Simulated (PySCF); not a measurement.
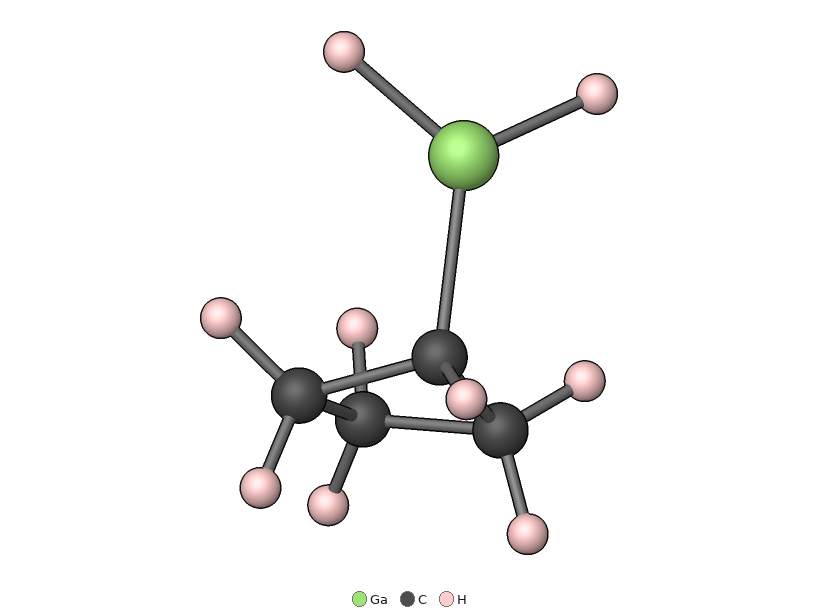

Figure drawn from computed geometries.

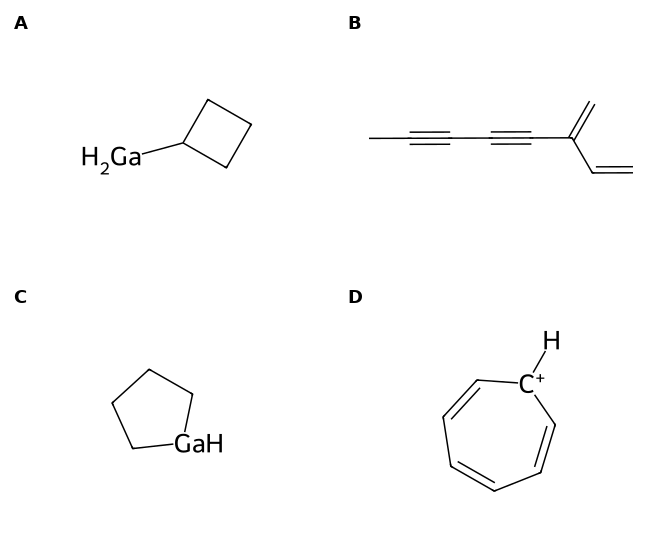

**The first picture shows one of the molecules drawn in the second. Which?**

A, `[GaH2][CH]1CCC1`.

Run times: 4 timed runs behind this (inputs of 14 to 17 atoms) took 24 to 64 s of wall time each, on one thread (processor not recorded).
